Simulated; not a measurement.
Below: the electronic bands of AlAs wire along [111], 24 atoms a period, H-terminated.

Method: DFT PBE, plane waves, PAW; relaxation at a fixed period. Settings: stretch 1.02, cutoff 420 eV, 1×1×6 k-mesh, Fermi-Dirac occupations, smearing width 0.05 eV, PAW set soft 2. Values taken over the cell's volume include its vacuum. The program's warnings: k point list ram cut and stress SCF threshold loose.

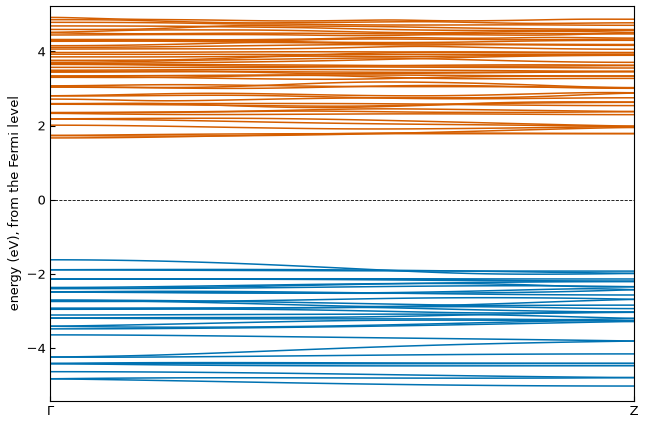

Electronic bands along the path; lines of filled and empty bands in two colours.

Question: What are the main numbers here, and why do they look so?

The path shows a direct gap of 3.29 eV (valence top at Γ, conduction bottom at Γ). The 240 valence electrons fill 120 bands exactly, which allows a gap.

Electronic bands along the path, in eV, zero at the Fermi level; v1 is the highest filled band, c1 the lowest empty one:

| point | v4 | v3 | v2 | v1 | c1 | c2 | c3 | c4 |
| --- | --- | --- | --- | --- | --- | --- | --- | --- |
| Γ | -2.13 | -1.89 | -1.89 | -1.62 | 1.67 | 1.73 | 1.73 | 2.01 |
| Z | -2.13 | -1.99 | -1.98 | -1.92 | 1.78 | 1.79 | 1.95 | 1.97 |

The run (relaxation of atoms and bands, PBE, AlAsH2, 48 atoms, k-mesh 1×1×6, cutoff 420 eV) took 27 min on 4 threads of Arm Neoverse V1, shared host.

[Hosts, paths, dates, database ids (printed as entryN), source tags and the programs' standing remarks are cut or masked in the printed files.]
